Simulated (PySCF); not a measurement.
# C2H3Br3Ge: NMR shieldings, spin-spin couplings, relativistic core levels

What do calculations give for the NMR shieldings, spin-spin couplings, relativistic core levels of C2H3Br3Ge (`C=[CH][Ge]([Br])([Br])[Br]`)?

Programs: PySCF 2.14.0, with routines of our own; each step states its level. All values are computed. Atoms count from 0.

## Step 1: The starting structure

9 atoms, charge 0, multiplicity 1; geometry from: GFN2-xTB.

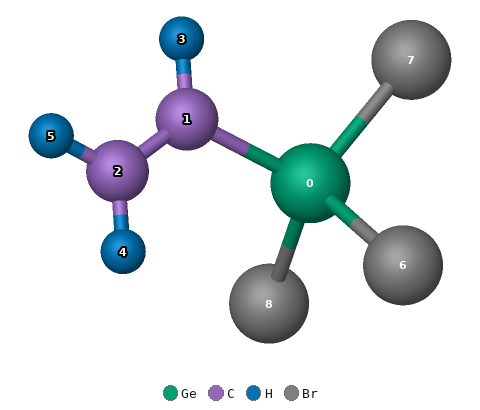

The starting geometry (germanium teal, carbon purple, hydrogen blue, bromine grey).

## Step 2: NMR shieldings: PBE/pcJ-1 Br:dyall-v2z Ge:dyall-v2z, spin–orbit

Job settings and geometry (Å):

```
{"job": {"kind": "hnmr", "xc": "PBE", "basis": {"default": "pcJ-1", "Br": "dyall-v2z", "Ge": "dyall-v2z"}, "rel": "so"}, "charge": 0, "multiplicity": 1}
Ge    -0.178240     0.314700    -1.193980
C     -0.200940     0.317020     0.806680
C      0.369060    -0.634440     1.518460
H     -0.714310     1.154240     1.256360
H      0.881410    -1.469500     1.064460
H      0.348590    -0.620190     2.598060
Br     2.018490     0.308170    -2.013580
Br    -1.278530     2.219770    -1.986330
Br    -1.245540    -1.589770    -2.050120
```

Level: PBE/pcJ-1 Br:dyall-v2z Ge:dyall-v2z GIAO NMR shielding, X2C with spin-orbit coupling, screened-nuclear two-electron part, Gaussian nuclei, gas phase.

Run with:

```sh
$ OMP_NUM_THREADS=1 python heavy_run.py task.json out
```

This one command runs all jobs of the session in turn.

Log:

```text
spin-free SCF
coarse grid: 47192 points
cycle   1  E = -9994.3982600781  dE =  1.440e-01  |g| = 9.148e-01  |ddm| = 2.774e+00
cycle   2  E = -9994.0762132703  dE =  3.220e-01  |g| = 1.680e+00  |ddm| = 1.773e+00
cycle   3  E = -9994.4936507843  dE = -4.174e-01  |g| = 2.357e-01  |ddm| = 1.314e+00
cycle   4  E = -9994.4886611424  dE =  4.990e-03  |g| = 2.488e-01  |ddm| = 3.829e-01
cycle   5  E = -9994.5038394709  dE = -1.518e-02  |g| = 6.880e-02  |ddm| = 2.566e-01
cycle   6  E = -9994.5049436852  dE = -1.104e-03  |g| = 1.706e-02  |ddm| = 5.696e-02
cycle   7  E = -9994.5050271724  dE = -8.349e-05  |g| = 4.137e-03  |ddm| = 2.232e-02
cycle   8  E = -9994.5050316132  dE = -4.441e-06  |g| = 1.476e-03  |ddm| = 5.679e-03
final grid: 90792 points
cycle   9  E = -9994.5057994826  dE =  4.281e-07  |g| = 3.088e-03  |ddm| = 4.030e-03
cycle  10  E = -9994.5057926575  dE =  6.825e-06  |g| = 5.513e-03  |ddm| = 7.587e-03
cycle  11  E = -9994.5058005025  dE = -7.845e-06  |g| = 1.707e-03  |ddm| = 6.078e-03
cycle  12  E = -9994.5058009672  dE = -4.647e-07  |g| = 7.003e-04  |ddm| = 1.581e-03
cycle  13  E = -9994.5058010669  dE = -9.976e-08  |g| = 3.713e-04  |ddm| = 8.228e-04
cycle  14  E = -9994.5058010891  dE = -2.222e-08  |g| = 2.386e-05  |ddm| = 2.146e-04
cycle  15  E = -9994.5058010893  dE = -1.528e-10  |g| = 4.152e-06  |ddm| = 2.327e-05
converged SCF energy = -9994.5058010893
two-component SCF
cycle   1  E = -9994.2677407571  dE = -9.994e+03  |FDS-SDF| = 4.091e+01
cycle   2  E = -9994.7839447310  dE = -5.162e-01  |FDS-SDF| = 1.469e-02
cycle   3  E = -9994.7839402268  dE =  4.504e-06  |FDS-SDF| = 7.015e-03
cycle   4  E = -9994.7839328222  dE =  7.405e-06  |FDS-SDF| = 8.335e-03
cycle   5  E = -9994.7839461061  dE = -1.328e-05  |FDS-SDF| = 2.162e-03
cycle   6  E = -9994.7839467845  dE = -6.784e-07  |FDS-SDF| = 6.612e-04
cycle   7  E = -9994.7839468830  dE = -9.857e-08  |FDS-SDF| = 5.986e-05
cycle   8  E = -9994.7839468834  dE = -3.547e-10  |FDS-SDF| = 1.565e-05
converged, E = -9994.7839468834

Field gradients (au) and densities at the nuclei (bohr^-3)
atom        Vxx        Vyy        Vzz        centre      nuclear mean
  0 Ge     0.5477     0.5950    -1.1426      29281.833      29252.360
  1 C      0.0710     0.1915    -0.2625        126.256        126.254
  2 C     -0.1207    -0.2222     0.3429        126.233        126.230
  3 H     -0.1506    -0.1678     0.3185          0.480          0.480
  4 H     -0.1494    -0.1670     0.3164          0.485          0.485
  5 H     -0.1538    -0.1658     0.3196          0.484          0.484
  6 Br    -2.8874    -3.1048     5.9922      40852.516      40792.583
  7 Br    -2.9212    -3.0445     5.9657      40852.481      40792.548
  8 Br    -2.8931    -3.1013     5.9944      40852.517      40792.583
without picture change
  0 Ge                          -1.1801                     45071.940
  6 Br                           6.1905                     66307.444
  7 Br                           6.1632                     66307.387
  8 Br                           6.1927                     66307.445

Core orbital energies (eV)
atom   shell        mean    spread
  0 Ge 1s       -10950.596   0.000
  0 Ge 2s        -1371.720   0.000
  0 Ge 3s         -169.703   0.000
  0 Ge 4s          -18.747   0.000
  0 Ge 2p1/2     -1220.026   0.000
  0 Ge 2p3/2     -1188.521   0.025
  0 Ge 3p1/2      -119.759   0.000
  0 Ge 3p3/2      -115.508   0.076
  0 Ge 3d3/2       -31.040   0.076
  0 Ge 3d5/2       -30.479   0.097
  6 Br 1s       -13301.032   0.000
  6 Br 2s        -1730.276   0.000
  6 Br 3s         -236.936   0.000
  6 Br 4s          -19.964   0.000
  6 Br 2p1/2     -1557.730   0.000
  6 Br 2p3/2     -1510.717   0.063
  6 Br 3p1/2      -177.035   0.000
  6 Br 3p3/2      -170.230   0.200
  6 Br 3d3/2       -66.422   0.205
  6 Br 3d5/2       -65.368   0.274
  7 Br 1s       -13301.082   0.000
  7 Br 2s        -1730.326   0.000
  7 Br 3s         -236.987   0.000
  7 Br 4s          -20.032   0.000
  7 Br 2p1/2     -1557.780   0.000
  7 Br 2p3/2     -1510.767   0.063
  7 Br 3p1/2      -177.085   0.000
  7 Br 3p3/2      -170.280   0.199
  7 Br 3d3/2       -66.472   0.204
  7 Br 3d5/2       -65.419   0.273
  8 Br 1s       -13301.029   0.000
  8 Br 2s        -1730.272   0.000
  8 Br 3s         -236.933   0.000
  8 Br 4s          -19.960   0.000
  8 Br 2p1/2     -1557.727   0.000
  8 Br 2p3/2     -1510.713   0.063
  8 Br 3p1/2      -177.031   0.000
  8 Br 3p3/2      -170.226   0.200
  8 Br 3d3/2       -66.418   0.205
  8 Br 3d5/2       -65.364   0.274

Shielding tensors (ppm)
atom      isotropic    diamagn.    paramagn.     s11        s22        s33       span
  0 Ge     1661.86     2651.71     -989.85    1532.38    1621.41    1831.80     299.42
  1 C        18.84      256.31     -237.46     -80.84      32.34     105.04     185.88
  2 C        45.42      254.13     -208.72     -68.66      42.80     162.11     230.77
  3 H        24.68       30.29       -5.62      21.23      22.72      30.08       8.85
  4 H        25.97       30.91       -4.95      21.10      24.60      32.20      11.10
  5 H        25.85       29.07       -3.22      23.49      25.10      28.98       5.49
  6 Br     2157.50     2987.19     -829.70    1654.39    1878.17    2939.93    1285.54
  7 Br     2221.68     2986.92     -765.23    1709.16    1993.89    2962.00    1252.84
  8 Br     2151.67     2987.16     -835.49    1652.21    1866.99    2935.82    1283.61
```

It took 7.2 min on 1 thread of AMD EPYC, shared host; peak memory 2 GiB.

Key values:

```
                       quantity       value
energy from spin-orbit coupling  -0.2781 Eh
```

## Step 3: Spin-spin couplings: PBE/pcJ-1 Br:dyall-v2z Ge:dyall-v2z, spin–orbit

The job, as its differences from that of step 2:

```diff
@@ -1,2 +1,2 @@
-{"job": {"kind": "hnmr", "xc": "PBE", "basis": {"default": "pcJ-1", "Br": "dyall-v2z", "Ge": "dyall-v2z"}, "rel": "so"}, "charge": 0, "multiplicity": 1}
+{"job": {"kind": "hj", "xc": "PBE", "basis": {"default": "pcJ-1", "Br": "dyall-v2z", "Ge": "dyall-v2z"}, "rel": "so", "atoms": [6]}, "charge": 0, "multiplicity": 1}
 Ge    -0.178240     0.314700    -1.193980
```

Method: PBE/pcJ-1 Br:dyall-v2z Ge:dyall-v2z indirect spin-spin coupling, X2C with spin-orbit coupling, screened-nuclear two-electron part, Gaussian nuclei, gas phase.

Log:

```text
spin-free SCF
coarse grid: 47192 points
cycle   1  E = -9994.3982600781  dE =  1.440e-01  |g| = 9.148e-01  |ddm| = 2.774e+00
cycle   2  E = -9994.0762132703  dE =  3.220e-01  |g| = 1.680e+00  |ddm| = 1.773e+00
cycle   3  E = -9994.4936507843  dE = -4.174e-01  |g| = 2.357e-01  |ddm| = 1.314e+00
cycle   4  E = -9994.4886611424  dE =  4.990e-03  |g| = 2.488e-01  |ddm| = 3.829e-01
cycle   5  E = -9994.5038394709  dE = -1.518e-02  |g| = 6.880e-02  |ddm| = 2.566e-01
cycle   6  E = -9994.5049436852  dE = -1.104e-03  |g| = 1.706e-02  |ddm| = 5.696e-02
cycle   7  E = -9994.5050271724  dE = -8.349e-05  |g| = 4.137e-03  |ddm| = 2.232e-02
cycle   8  E = -9994.5050316132  dE = -4.441e-06  |g| = 1.476e-03  |ddm| = 5.679e-03
final grid: 90792 points
cycle   9  E = -9994.5057994826  dE =  4.281e-07  |g| = 3.088e-03  |ddm| = 4.030e-03
cycle  10  E = -9994.5057926575  dE =  6.825e-06  |g| = 5.513e-03  |ddm| = 7.587e-03
cycle  11  E = -9994.5058005025  dE = -7.845e-06  |g| = 1.707e-03  |ddm| = 6.078e-03
cycle  12  E = -9994.5058009672  dE = -4.647e-07  |g| = 7.003e-04  |ddm| = 1.581e-03
cycle  13  E = -9994.5058010669  dE = -9.976e-08  |g| = 3.713e-04  |ddm| = 8.228e-04
cycle  14  E = -9994.5058010891  dE = -2.222e-08  |g| = 2.386e-05  |ddm| = 2.146e-04
cycle  15  E = -9994.5058010893  dE = -1.528e-10  |g| = 4.152e-06  |ddm| = 2.327e-05
converged SCF energy = -9994.5058010893
two-component SCF
cycle   1  E = -9994.2677407571  dE = -9.994e+03  |FDS-SDF| = 4.091e+01
cycle   2  E = -9994.7839447310  dE = -5.162e-01  |FDS-SDF| = 1.469e-02
cycle   3  E = -9994.7839402268  dE =  4.504e-06  |FDS-SDF| = 7.015e-03
cycle   4  E = -9994.7839328222  dE =  7.405e-06  |FDS-SDF| = 8.335e-03
cycle   5  E = -9994.7839461061  dE = -1.328e-05  |FDS-SDF| = 2.162e-03
cycle   6  E = -9994.7839467845  dE = -6.784e-07  |FDS-SDF| = 6.612e-04
cycle   7  E = -9994.7839468830  dE = -9.857e-08  |FDS-SDF| = 5.986e-05
cycle   8  E = -9994.7839468834  dE = -3.547e-10  |FDS-SDF| = 1.565e-05
converged, E = -9994.7839468834

Indirect spin-spin couplings
  i        j     bonds      J/Hz   K/1e19 T2/J   anisotropy/Hz
  6  79Br   0  73Ge   1      106.97    -1012.41       -65.5
  6  79Br   1  13C    2       -4.69       -6.17        50.5
  6  79Br   2  13C    3       -0.15       -0.20         6.1
  6  79Br   3   1H    3        1.87        0.62        16.8
  6  79Br   4   1H    4        0.61        0.20         3.8
  6  79Br   5   1H    4        1.27        0.42         7.7
  6  79Br   7  79Br   2      -43.80      -57.69      -211.6
  6  79Br   8  79Br   2      -59.99      -79.02       246.8
```

Run time: 3.6 min. Hardware: 1 thread of AMD EPYC, shared host; peak memory 1.7 GiB.

In short:

```
                       quantity       value
energy from spin-orbit coupling  -0.2781 Eh
```

## Step 4: Relativistic core levels: PBE/pcJ-1 Br:dyall-v2z Ge:dyall-v2z, spin–orbit

The job, as its differences from that of step 3:

```diff
@@ -1,2 +1,2 @@
-{"job": {"kind": "hj", "xc": "PBE", "basis": {"default": "pcJ-1", "Br": "dyall-v2z", "Ge": "dyall-v2z"}, "rel": "so", "atoms": [6]}, "charge": 0, "multiplicity": 1}
+{"job": {"kind": "hxps", "xc": "PBE", "basis": {"default": "pcJ-1", "Br": "dyall-v2z", "Ge": "dyall-v2z"}, "rel": "so", "holes": [[6, "3d"], [0, "3d"]]}, "charge": 0, "multiplicity": 1}
 Ge    -0.178240     0.314700    -1.193980
```

With the program's defaults for keys left out, this is: PBE/pcJ-1 Br:dyall-v2z Ge:dyall-v2z core ionisation, delta-SCF with one localised hole, X2C with spin-orbit coupling, screened-nuclear two-electron part, Gaussian nuclei, gas phase.

Log:

```text
spin-free SCF
coarse grid: 47192 points
cycle   1  E = -9994.3982600781  dE =  1.440e-01  |g| = 9.148e-01  |ddm| = 2.774e+00
cycle   2  E = -9994.0762132703  dE =  3.220e-01  |g| = 1.680e+00  |ddm| = 1.773e+00
cycle   3  E = -9994.4936507843  dE = -4.174e-01  |g| = 2.357e-01  |ddm| = 1.314e+00
cycle   4  E = -9994.4886611424  dE =  4.990e-03  |g| = 2.488e-01  |ddm| = 3.829e-01
cycle   5  E = -9994.5038394709  dE = -1.518e-02  |g| = 6.880e-02  |ddm| = 2.566e-01
cycle   6  E = -9994.5049436852  dE = -1.104e-03  |g| = 1.706e-02  |ddm| = 5.696e-02
cycle   7  E = -9994.5050271724  dE = -8.349e-05  |g| = 4.137e-03  |ddm| = 2.232e-02
cycle   8  E = -9994.5050316132  dE = -4.441e-06  |g| = 1.476e-03  |ddm| = 5.679e-03
final grid: 90792 points
cycle   9  E = -9994.5057994826  dE =  4.281e-07  |g| = 3.088e-03  |ddm| = 4.030e-03
cycle  10  E = -9994.5057926575  dE =  6.825e-06  |g| = 5.513e-03  |ddm| = 7.587e-03
cycle  11  E = -9994.5058005025  dE = -7.845e-06  |g| = 1.707e-03  |ddm| = 6.078e-03
cycle  12  E = -9994.5058009672  dE = -4.647e-07  |g| = 7.003e-04  |ddm| = 1.581e-03
cycle  13  E = -9994.5058010669  dE = -9.976e-08  |g| = 3.713e-04  |ddm| = 8.228e-04
cycle  14  E = -9994.5058010891  dE = -2.222e-08  |g| = 2.386e-05  |ddm| = 2.146e-04
cycle  15  E = -9994.5058010893  dE = -1.528e-10  |g| = 4.152e-06  |ddm| = 2.327e-05
converged SCF energy = -9994.5058010893
two-component SCF
cycle   1  E = -9994.2677407571  dE = -9.994e+03  |FDS-SDF| = 4.091e+01
cycle   2  E = -9994.7839447310  dE = -5.162e-01  |FDS-SDF| = 1.469e-02
cycle   3  E = -9994.7839402268  dE =  4.504e-06  |FDS-SDF| = 7.015e-03
cycle   4  E = -9994.7839328222  dE =  7.405e-06  |FDS-SDF| = 8.335e-03
cycle   5  E = -9994.7839461061  dE = -1.328e-05  |FDS-SDF| = 2.162e-03
cycle   6  E = -9994.7839467845  dE = -6.784e-07  |FDS-SDF| = 6.612e-04
cycle   7  E = -9994.7839468830  dE = -9.857e-08  |FDS-SDF| = 5.986e-05
cycle   8  E = -9994.7839468834  dE = -3.547e-10  |FDS-SDF| = 1.565e-05
converged, E = -9994.7839468834

Field gradients (au) and densities at the nuclei (bohr^-3)
atom        Vxx        Vyy        Vzz        centre      nuclear mean
  0 Ge     0.5477     0.5950    -1.1426      29281.833      29252.360
  1 C      0.0710     0.1915    -0.2625        126.256        126.254
  2 C     -0.1207    -0.2222     0.3429        126.233        126.230
  3 H     -0.1506    -0.1678     0.3185          0.480          0.480
  4 H     -0.1494    -0.1670     0.3164          0.485          0.485
  5 H     -0.1538    -0.1658     0.3196          0.484          0.484
  6 Br    -2.8874    -3.1048     5.9922      40852.516      40792.583
  7 Br    -2.9212    -3.0445     5.9657      40852.481      40792.548
  8 Br    -2.8931    -3.1013     5.9944      40852.517      40792.583
without picture change
  0 Ge                          -1.1801                     45071.940
  6 Br                           6.1905                     66307.444
  7 Br                           6.1632                     66307.387
  8 Br                           6.1927                     66307.445

Core orbital energies (eV)
atom   shell        mean    spread
  0 Ge 1s       -10950.596   0.000
  0 Ge 2s        -1371.720   0.000
  0 Ge 3s         -169.703   0.000
  0 Ge 4s          -18.747   0.000
  0 Ge 2p1/2     -1220.026   0.000
  0 Ge 2p3/2     -1188.521   0.025
  0 Ge 3p1/2      -119.759   0.000
  0 Ge 3p3/2      -115.508   0.076
  0 Ge 3d3/2       -31.040   0.076
  0 Ge 3d5/2       -30.479   0.097
  6 Br 1s       -13301.032   0.000
  6 Br 2s        -1730.276   0.000
  6 Br 3s         -236.936   0.000
  6 Br 4s          -19.964   0.000
  6 Br 2p1/2     -1557.730   0.000
  6 Br 2p3/2     -1510.717   0.063
  6 Br 3p1/2      -177.035   0.000
  6 Br 3p3/2      -170.230   0.200
  6 Br 3d3/2       -66.422   0.205
  6 Br 3d5/2       -65.368   0.274
  7 Br 1s       -13301.082   0.000
  7 Br 2s        -1730.326   0.000
  7 Br 3s         -236.987   0.000
  7 Br 4s          -20.032   0.000
  7 Br 2p1/2     -1557.780   0.000
  7 Br 2p3/2     -1510.767   0.063
  7 Br 3p1/2      -177.085   0.000
  7 Br 3p3/2      -170.280   0.199
  7 Br 3d3/2       -66.472   0.204
  7 Br 3d5/2       -65.419   0.273
  8 Br 1s       -13301.029   0.000
  8 Br 2s        -1730.272   0.000
  8 Br 3s         -236.933   0.000
  8 Br 4s          -19.960   0.000
  8 Br 2p1/2     -1557.727   0.000
  8 Br 2p3/2     -1510.713   0.063
  8 Br 3p1/2      -177.031   0.000
  8 Br 3p3/2      -170.226   0.200
  8 Br 3d3/2       -66.418   0.205
  8 Br 3d5/2       -65.364   0.274

hole in 3d5/2 of atom 6
cycle   1  E = -9991.6202321408  dE = -9.992e+03  |FDS-SDF| = 2.219e+00
cycle   2  E = -9991.2872602288  dE =  3.330e-01  |FDS-SDF| = 2.871e+00
cycle   3  E = -9991.9327660123  dE = -6.455e-01  |FDS-SDF| = 5.621e-01
cycle   4  E = -9991.9784829200  dE = -4.572e-02  |FDS-SDF| = 3.939e-01
cycle   5  E = -9992.0060933933  dE = -2.761e-02  |FDS-SDF| = 1.120e-01
cycle   6  E = -9992.0087155558  dE = -2.622e-03  |FDS-SDF| = 5.202e-02
cycle   7  E = -9992.0094255875  dE = -7.100e-04  |FDS-SDF| = 1.300e-02
cycle   8  E = -9992.0094497553  dE = -2.417e-05  |FDS-SDF| = 3.020e-03
cycle   9  E = -9992.0094512712  dE = -1.516e-06  |FDS-SDF| = 1.515e-03
cycle  10  E = -9992.0094519098  dE = -6.386e-07  |FDS-SDF| = 2.772e-04
cycle  11  E = -9992.0094519269  dE = -1.717e-08  |FDS-SDF| = 9.242e-05
converged, E = -9992.0094519269
hole in 3d5/2 of atom 0
cycle   1  E = -9993.0484122354  dE = -9.993e+03  |FDS-SDF| = 1.851e+00
cycle   2  E = -9991.7338226304  dE =  1.315e+00  |FDS-SDF| = 3.575e+00
cycle   3  E = -9993.2480510885  dE = -1.514e+00  |FDS-SDF| = 7.035e-01
cycle   4  E = -9993.3306500257  dE = -8.260e-02  |FDS-SDF| = 4.152e-01
cycle   5  E = -9993.3644964131  dE = -3.385e-02  |FDS-SDF| = 1.954e-01
cycle   6  E = -9993.3747173105  dE = -1.022e-02  |FDS-SDF| = 2.666e-02
cycle   7  E = -9993.3748430274  dE = -1.257e-04  |FDS-SDF| = 1.418e-02
cycle   8  E = -9993.3748968173  dE = -5.379e-05  |FDS-SDF| = 3.331e-03
cycle   9  E = -9993.3748999705  dE = -3.153e-06  |FDS-SDF| = 7.804e-04
cycle  10  E = -9993.3749000881  dE = -1.176e-07  |FDS-SDF| = 3.714e-04
cycle  11  E = -9993.3749001318  dE = -4.367e-08  |FDS-SDF| = 5.263e-05
converged, E = -9993.3749001318

Core binding energies (eV)
atom   line    delta-SCF   -orbital   splitting
  6 Br 3d5/2      75.463      65.37     1.054
  0 Ge 3d5/2      38.287      30.48     0.561
```

Run time: 4.6 min. Hardware: 1 thread of AMD EPYC, shared host; peak memory 1.9 GiB.

From this job:

```
                       quantity       value
energy from spin-orbit coupling  -0.2781 Eh
```

## Step 5: Outcome

```
                                                                                 quantity                                                                 value
energy from spin-orbit coupling (step 2, PBE/pcJ-1 Br:dyall-v2z Ge:dyall-v2z, spin–orbit)                                                            -0.2781 Eh
                     shieldings (step 2, PBE/pcJ-1 Br:dyall-v2z Ge:dyall-v2z, spin–orbit)  Ge0 1661.9, C1 18.8, C2 45.4, Br6 2157.5, Br7 2221.7, Br8 2151.7 ppm
energy from spin-orbit coupling (step 3, PBE/pcJ-1 Br:dyall-v2z Ge:dyall-v2z, spin–orbit)                                                            -0.2781 Eh
       largest reduced coupling (step 3, PBE/pcJ-1 Br:dyall-v2z Ge:dyall-v2z, spin–orbit)                            Br6–Ge0: J = 107.0 Hz, K = -1012·10¹⁹ T²/J
       Br6 3d5/2 binding energy (step 4, PBE/pcJ-1 Br:dyall-v2z Ge:dyall-v2z, spin–orbit)                                                75.5 eV, 3d3/2 76.5 eV
       Ge0 3d5/2 binding energy (step 4, PBE/pcJ-1 Br:dyall-v2z Ge:dyall-v2z, spin–orbit)                                                38.3 eV, 3d3/2 38.8 eV
energy from spin-orbit coupling (step 4, PBE/pcJ-1 Br:dyall-v2z Ge:dyall-v2z, spin–orbit)                                                            -0.2781 Eh
```

**Reading.** The values above hold for this geometry and these levels alone.
